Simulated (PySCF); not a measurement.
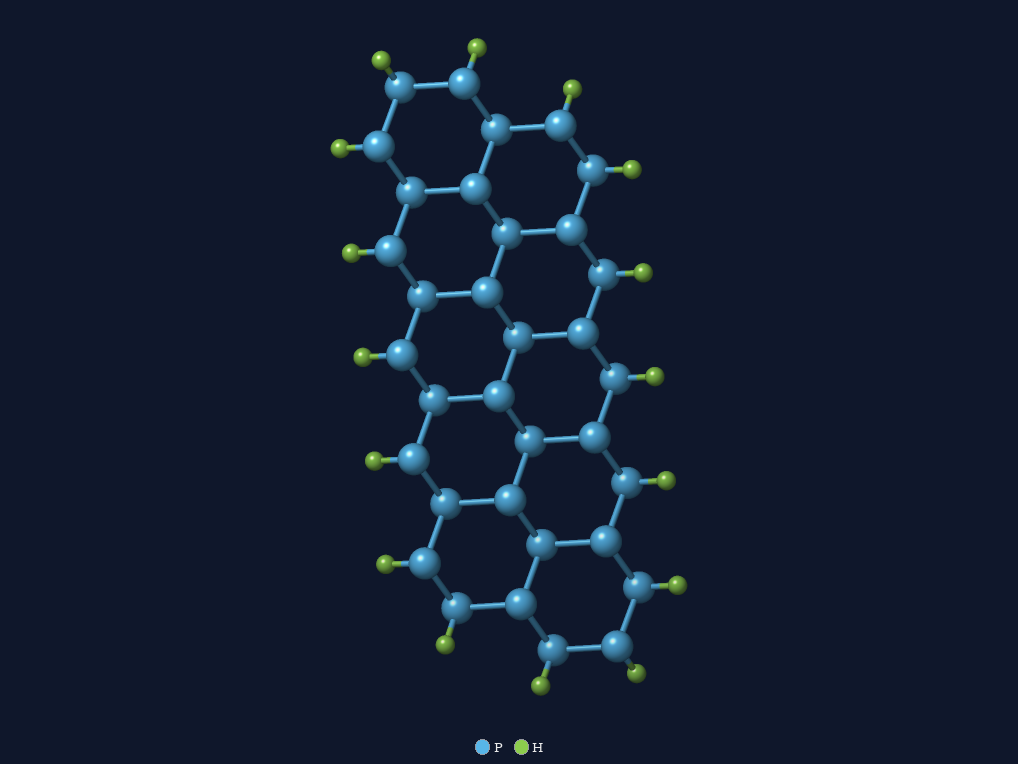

Computed geometry: GFN2-xTB optimisation. No frequency run is at hand to confirm it as a minimum. Level of theory: ωB97X-D/6-31G*, gas phase (PySCF 2.14.0). Excitations: vertical, Tamm–Dancoff approximation.

Estimate the mean static polarisability.

883.4 bohr³.

Give the lowest vertical singlet excitation at this level.

4.14 eV.

Give the brightest of the 6 lowest singlets at this level.

4.28 eV.

What is the HOMO energy (Kohn–Sham orbital)?

−8.09 eV.

The geometry is semi-empirical. Around P such bond lengths and angles can be off by a tenth of an ångström or more and by several degrees, and values that hang on the shape move with them.

The PySCF run behind this (50 atoms in its input) took 11 min on 8 threads of Arm Neoverse N1, with a peak memory of 4.7 GiB. The host was shared, so the time is rough.
